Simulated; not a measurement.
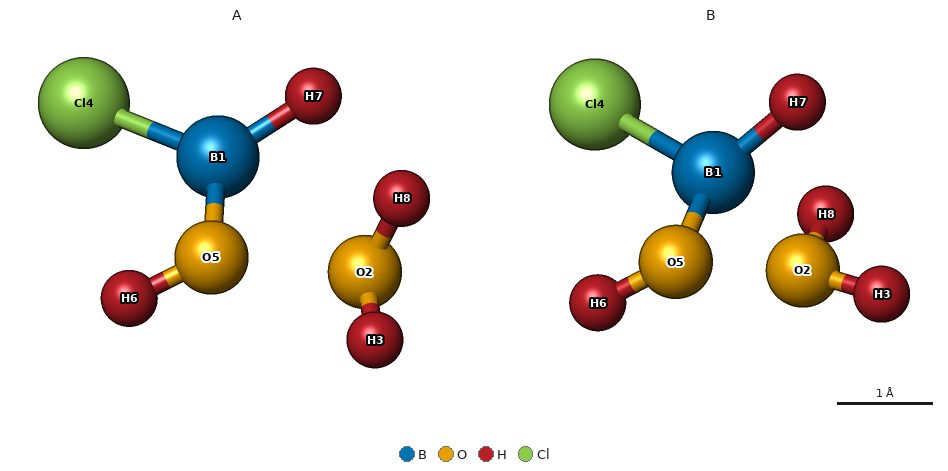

Two geometries of BH4O2Cl, drawn at one scale. One is the start of a relaxation, the other its converged end. Style: ball-and-stick. Shown at a tilt.

Level of theory: RKS PBE0/6-31G* in the program. (no spin polarisation; force threshold 0.03 eV/Å; at most 50 steps)

Q: Which one is relaxed?

A: Structure B is the relaxed one. The run was meant to prepare an end point of a later path (reaction) calculation, from a guessed geometry; whether the relaxed structure still is that end point isn't judged here. The atom that moves furthest after the best rigid fit is H8 (0.93 Å). Largest moves by element: H 0.93 Å, O 0.58 Å, Cl 0.45 Å, B 0.28 Å. Some distances before and after: B1–O2 2.608 → 1.896 Å, B1–Cl4 1.769 → 1.830 Å, B1–O5 1.349 → 1.368 Å, O2–H8 0.984 → 0.970 Å. Among the angles between lasting bonds that change: H3–O2–H8 102.8° → 106.5°, Cl4–B1–H7 119.0° → 115.4°, Cl4–B1–O5 121.8° → 119.0°. After 22 accepted moves (27 points after the start) the energy has fallen by 3.97 kcal/mol. Largest force component: 0.81 eV/Å at the start, 0.011 eV/Å at the end. The line search rejected the trial steps at points 3, 17, 20, 22, 26 of the run, counted from 0. The forces were under the threshold at step 23 (counted from 0), but the run went on from there.

Cost: the PBE0/6-31G* relaxation behind this (8 atoms in its input) took 28 s of wall time on one thread of AMD EPYC 9R45 (Zen 5), with a peak memory of 0.16 GiB. Launch command: `dft run input.yaml --threads 1 --pin off --max-ram 2048MiB --backend cpu --events-out ev --progress --plain --runs-dir out`. The host was shared, and the program was a development build.
